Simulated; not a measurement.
**Single-point calculation, with input and output: LiGePd2**

The run: single-point calculation of LiGePd2 (Fd-3m, 8 atoms in the cell). Method and program: DFT PBE, scalar-relativistic, plane waves, PAW, no spin polarisation.

The structure was made by swapping elements on the sites of another compound; it need not be a known phase. It belongs to a series of runs on one base structure; here: KAlO2 type (Fd-3m, No. 227).

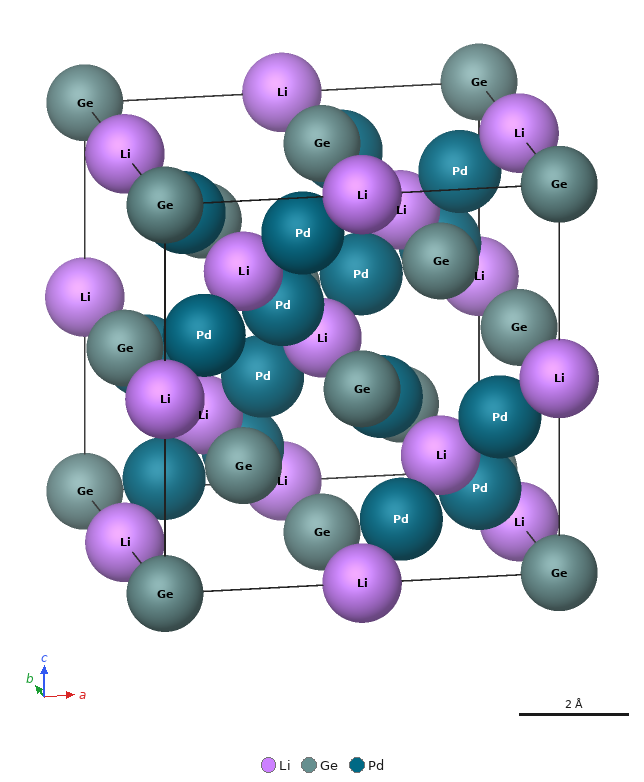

Figure 1. The structure as given in the input (spheres-only view of the cell 4 times as large as that of the calculation, set on its symmetry axes, seen slightly off an axis). An atom can appear more than once, as a periodic image.

### Summary

- outcome: converged
- space group (tolerance 0.01 Å): Fd-3m (227)
- electrons treated: 106
- free energy: −36868.4194 eV
- Fermi energy: 16.802 eV
- gap on the k-point mesh: none (metallic)
- pressure: 78.87 GPa
- largest force (length of the vector): under 0.001 eV/Å
- hardware: 1 thread of Arm Neoverse V1, 24 GiB of memory available, shared host
- wall time: 4.1 s
- peak memory: 0.38 GiB

### Notes

The cell is under a pressure of 79 GPa at this level, so it is not at its equilibrium volume.

### The input
```yaml
crystal:
  lattice:
    - [0.0, 3.7147984357, 3.7147984357]
    - [3.7147984357, 0.0, 3.7147984357]
    - [3.7147984357, 3.7147984357, 0.0]
  atoms:
    - { symbol: Li, position: [0.75, 0.75, 0.75] }
    - { symbol: Li, position: [0.5, 0.5, 0.5] }
    - { symbol: Ge, position: [0.0, 0.0, 0.0] }
    - { symbol: Ge, position: [0.25, 0.25, 0.25] }
    - { symbol: Pd, position: [0.625, 0.625, 0.625] }
    - { symbol: Pd, position: [0.125, 0.625, 0.625] }
    - { symbol: Pd, position: [0.625, 0.625, 0.125] }
    - { symbol: Pd, position: [0.625, 0.125, 0.625] }
basis:
  ecutwfc: 420
kpoints:
  mp_grid: { grid: [4, 4, 4] }
hamiltonian:
  xc: pbe
scf:
  occupations: { method: gaussian, width: 0.1 }
  lower_state_search: "off"
output:
  forces: true
  stress: true
  eigenvalues: true
```

Launched with:
```bash
dft run input.yaml --threads 1 --pin off --max-ram 2560MiB --backend cpu --events-out ev --progress --plain --runs-dir out
```

### Output
```
Engine: dft, aarch64-unknown-linux-gnu
Pseudopotentials: kind: paw
Pseudopotential: Li, paw, valence charge 3, recommended cutoff 420 eV (normal), Li.paw
Pseudopotential: Ge, paw, valence charge 14, recommended cutoff 420 eV (normal), Ge.paw
Pseudopotential: Pd, paw, valence charge 18, recommended cutoff 420 eV (normal), Pd.paw
Functional definition: PBE
  parameter kappa = 0.804
  parameter beta = 0.06672455060314922
  exchange = pbe_x(kappa = kappa, mu = beta*pi^2/3)
  correlation = pbe_c(beta = beta)
Crystal: 8 atoms, lattice volume = 102.526 Å³
Basis set: ecut = 420 eV, 1989 PW (Γ), exchange–correlation on 72×72×72 points (8 copies of the dense FFT grid, shifted against one another)
Bands: 64, of which v1, the nominal top of the filled ones, is band 53 counted from 1 (52 counted from 0)
Symmetry: 48 space group operations
Space group: Fd-3m (ITA 227), of the structure as read, at distance tolerance 4.7e-5 Å
k-points: 8 of 64
Non-local potential: Li, projectors of the file, l = 0: 3, l = 1: 2, l = 2: 1
Non-local potential: Ge, projectors of the file, l = 0: 2, l = 1: 2, l = 2: 3, l = 3: 1
Non-local potential: Pd, projectors of the file, l = 0: 2, l = 1: 2, l = 2: 2, l = 3: 1
PAW form: soft (Blöchl's): semilocal exchange-correlation on the pseudo side does not see the compensation charge
PAW one-centre angular grid: Li, 110 points (default); XC on 64 Gauss nodes
PAW one-centre angular grid: Ge, 590 points (default); XC on 64 Gauss nodes
PAW one-centre angular grid: Pd, 590 points (default); XC on 64 Gauss nodes
Initial density: superposition of atomic densities (neutral atoms: chi_scale 0, normalization atom), corrected by the library's trained network
Initial wavefunctions: pseudopotential atomic-orbital guess
Functional: x = pbe(κ = 0.804, μ = 0.2195149727645171), c = pbe(β = 0.06672455060314922)
SCF iter   1: F=—  HF=-36868.470792 eV  |F-HF|=—  |Δ(HF+E_count)|=         —  Δρ=1.78e-2  dr2=1.64e-1  ethr=1.77e-3  ⟨swp⟩=5.6  Hψ=1817  notcnv=0  defer=6
preconditioner: auto → Resta (q_TF=auto, 2.743 Å⁻¹)  ε∞=5.4  [insulator: Δε(μ)=0.192 eV  Ē_g=14.584 eV  σ=0.100 eV  W_gap=0.72  n_scr=26 (ndim 8)  ℏωp=30.7 eV  f_vac=0.000  D(μ)=1.90/eV (n_scr^D=14)  ε∞_Penn≈5.4]
SCF iter   2: F=—  HF=-36868.436300 eV  |F-HF|=—  |Δ(HF+E_count)|=   3.45e-2  Δρ=1.01e-2  dr2=6.12e-2  ethr=1.54e-4  ⟨swp⟩=1.0  Hψ=592  notcnv=0  defer=16
SCF iter   3: F=—  HF=-36868.419732 eV  |F-HF|=—  |Δ(HF+E_count)|=   1.66e-2  Δρ=1.26e-3  dr2=1.46e-3  ethr=5.77e-5  ⟨swp⟩=2.0  Hψ=744  notcnv=0  defer=16
SCF iter   4: F=—  HF=-36868.419526 eV  |F-HF|=—  |Δ(HF+E_count)|=   2.06e-4  Δρ=4.87e-4  dr2=2.25e-4  ethr=1.38e-6  ⟨swp⟩=2.1  Hψ=797  notcnv=0  defer=11
automatic band count: iteration 4 solves 63 bands in place of 64: the levels show a gap, and the empty bands left out lie too high to hold charge; the band table lists the bands solved (type scf.n_extra_bands for more)
SCF iter   5: F=—  HF=-36868.419506 eV  |F-HF|=—  |Δ(HF+E_count)|=   1.99e-5  Δρ=1.67e-4  dr2=3.50e-5  ethr=2.12e-7  ⟨swp⟩=2.1  Hψ=727  notcnv=0  defer=11
SCF iter   6: F=—  HF=-36868.419355 eV  |F-HF|=—  |Δ(HF+E_count)|=   1.52e-4  Δρ=3.17e-5  dr2=1.32e-6  ethr=3.30e-8  ⟨swp⟩=2.0  Hψ=748  notcnv=0  defer=11
SCF iter   7: F=—  HF=-36868.419354 eV  |F-HF|=—  |Δ(HF+E_count)|=   2.09e-7  Δρ=1.10e-5  dr2=1.72e-7  ethr=1.25e-9  ⟨swp⟩=2.0  Hψ=706  notcnv=0  defer=11
SCF iter   8: F=-36868.419354 eV  HF=-36868.419354 eV  |F-HF|=8.73e-11  |Δ(HF+E_count)|=   2.51e-8  Δρ=1.57e-6  dr2=1.56e-9  ethr=9.43e-11  ⟨swp⟩=8.0  Hψ=1788  notcnv=0
SCF 1 converged in 8 iterations: F = -36868.419354 eV  dr2 = 1.56e-9
  greatest PAW one-centre occupation: 1.006 electrons in one spin orbital (limit 2), on the Li atom at site 1 (counted from 0), in its partial waves of l = 0
```

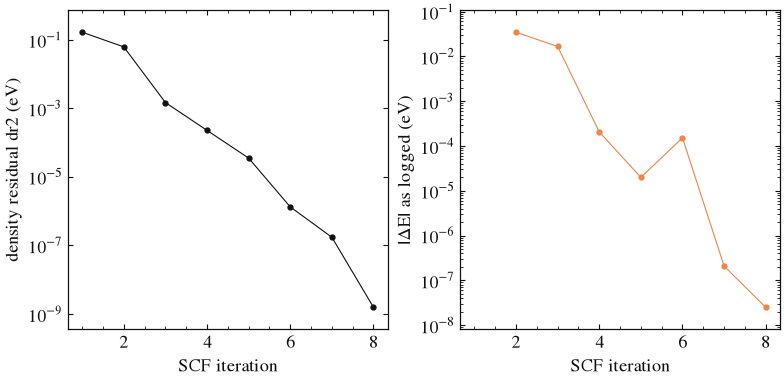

Figure 2. Convergence of the self-consistent field: density residual dr2 and size of the energy change against the SCF iteration. The residual falls at every step.

```
SCF converged after 8 iterations
Free energy (F): -36868.419354 eV
Harris-Foulkes:  -36868.419354 eV  (|F-HF|=8.73e-11)
Internal energy: -36868.410244 eV  (E = F + TS)
E sigma→0 (E₀):  -36868.414799 eV
Entropy (-TS):   -0.009110 eV (-1.139 meV/atom)
Fermi energy:    16.801534 eV
--- Per-component energies (eV) ---
  E_band       = -985.738416
  E_kinetic    = 2396.305201
  E_local      = -13305.274249  (includes V_loc(G=0)·N_el)
  E_nonlocal   = 1660.219851
  E_hartree    = 5636.444385
  E_xc         = -861.110869
  E_vxc        = -1021.876170  (∫ρ·V_xc dr)
  E_paw        = -19097.995358  (= ΣΔE_a)
  E_vpaw       = -1988.005884  (= ΣTr[D̂ρ^β])
  E_aug_tail   = 0.001792  (compensation charges beyond the density's cutoff)
  E_ewald      = -13297.000997
  E_smearing   = -0.009110  (= −TS)
  E_closure    = 0.000000  (closes the sum)
  Σ components = -36868.419354   (vs F -36868.419354, Δ=0.00e0)
--- Forces (eV/Å), atoms counted from 1 ---
  atom   1  Li     0.00000000     0.00000000     0.00000000
  atom   2  Li     0.00000000     0.00000000     0.00000000
  atom   3  Ge     0.00000000    -0.00000000     0.00000000
  atom   4  Ge     0.00000000     0.00000000    -0.00000000
  atom   5  Pd     0.00000000    -0.00000000    -0.00000000
  atom   6  Pd     0.00000000    -0.00000000     0.00000000
  atom   7  Pd     0.00000000    -0.00000000     0.00000000
  atom   8  Pd     0.00000000    -0.00000000    -0.00000000
  max |Σ_I F_I| component: 1.91e-17 eV/Å
--- Stress (GPa, compression-positive) ---
       78.874846      -0.000000       0.000000
       -0.000000      78.874846      -0.000000
       -0.000000      -0.000000      78.874846
  P = ⅓ Tr σ = 78.8748 GPa (788.748 kbar)
--- Band table (eV; the first three rows and the last of 8) ---
  k-point 0: bands = ["-67.7962", "-67.6807", "-67.6807", "-67.6807", "-36.8183", "-34.1083", "-34.1083", "-34.1083", "-33.3942", "-33.3942", "-33.3366", "-33.3366", "-33.3366", "-33.1817", "-33.1817", "-33.1817", "-32.2577", "-29.3431", "-8.0428", "-8.0428", "-8.0428", "-8.0380", "-8.0380", "-8.0194", "-8.0194", "-8.0180", "-8.0180", "-8.0180", "6.1202", "9.6555", "9.6555", "9.6555", "10.9449", "11.6563", "11.6563", "11.7185", "11.7185", "11.7185", "13.8378", "13.8378", "13.8378", "14.0982", "14.9587", "14.9587", "14.9587", "15.0432", "15.0432", "15.4852", "15.4852", "15.4852", "16.4560", "16.4560", "16.4560", "16.9519", "18.2989", "18.2989", "18.2989", "20.1423", "20.1423", "22.6626", "23.3454", "23.3454", "23.3454"]
  k-point 1: bands = ["-67.7843", "-67.6929", "-67.6807", "-67.6807", "-36.6364", "-34.6428", "-34.1007", "-34.1007", "-33.3834", "-33.3834", "-33.3694", "-33.3293", "-33.3293", "-33.2085", "-33.2085", "-33.1816", "-31.6747", "-29.5427", "-8.0443", "-8.0443", "-8.0415", "-8.0358", "-8.0358", "-8.0220", "-8.0220", "-8.0194", "-8.0160", "-8.0160", "6.5487", "9.4098", "9.9917", "9.9917", "10.1225", "11.7676", "11.7676", "12.1081", "12.1081", "13.0470", "13.3985", "13.7137", "13.7137", "13.7334", "13.7334", "13.7391", "14.4922", "14.9171", "14.9171", "14.9313", "15.2151", "15.2151", "16.4551", "16.4769", "16.4769", "17.6676", "18.1990", "18.1990", "19.3629", "20.9531", "20.9531", "21.0775", "23.0984", "24.2330", "24.2330"]
  k-point 2: bands = ["-67.7676", "-67.7098", "-67.6807", "-67.6807", "-36.3671", "-35.1631", "-34.0930", "-34.0930", "-33.3783", "-33.3731", "-33.3731", "-33.3094", "-33.3094", "-33.2477", "-33.2477", "-33.1816", "-31.1231", "-29.8364", "-8.0450", "-8.0450", "-8.0408", "-8.0347", "-8.0347", "-8.0232", "-8.0232", "-8.0203", "-8.0154", "-8.0154", "7.3028", "8.5176", "10.1113", "10.4349", "10.4349", "12.2144", "12.2144", "12.4271", "12.4271", "12.5331", "12.9178", "12.9178", "13.2682", "13.6101", "13.6101", "13.9862", "13.9862", "14.2801", "14.7044", "14.9042", "14.9253", "14.9253", "16.3032", "16.3032", "16.4542", "17.8424", "18.5784", "18.8110", "18.8110", "21.5130", "22.2730", "22.2730", "22.5924", "22.5925", "23.0408"]
  k-point 7: bands = ["-67.7388", "-67.7388", "-67.6807", "-67.6807", "-35.8367", "-35.8367", "-34.0786", "-34.0786", "-33.3822", "-33.3822", "-33.3351", "-33.3351", "-33.2753", "-33.2753", "-33.2328", "-33.2328", "-30.4086", "-30.4086", "-8.0475", "-8.0475", "-8.0328", "-8.0328", "-8.0292", "-8.0292", "-8.0265", "-8.0265", "-8.0129", "-8.0129", "8.0314", "8.0314", "11.0125", "11.0125", "11.1125", "11.1125", "11.7141", "11.7141", "12.2185", "12.2185", "13.0651", "13.0651", "13.1052", "13.1052", "14.0571", "14.0571", "14.1108", "14.1108", "14.7525", "14.7525", "14.8359", "14.8359", "15.6777", "15.6777", "17.0402", "17.0402", "18.2688", "18.2688", "21.5028", "21.5028", "22.4020", "22.4020", "23.8109", "23.8109", "25.1348"]
```

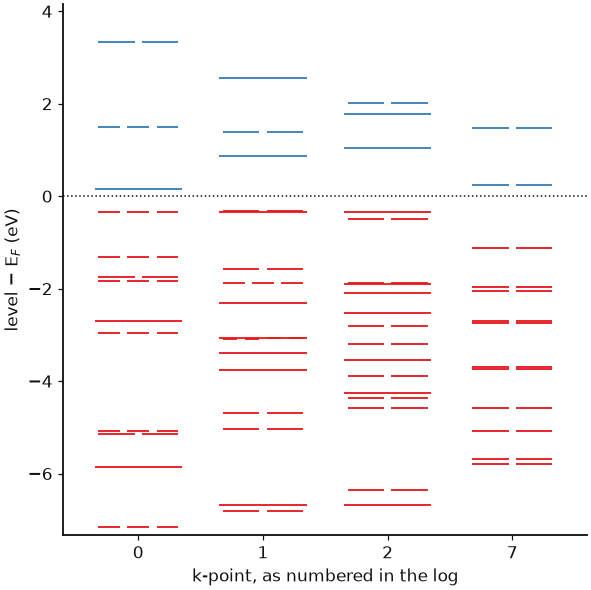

Figure 3. Kohn–Sham levels near the Fermi level (dotted) at the few k-points that the log prints; levels within 0.02 eV of each other stand side by side. The system is metallic on the full mesh.
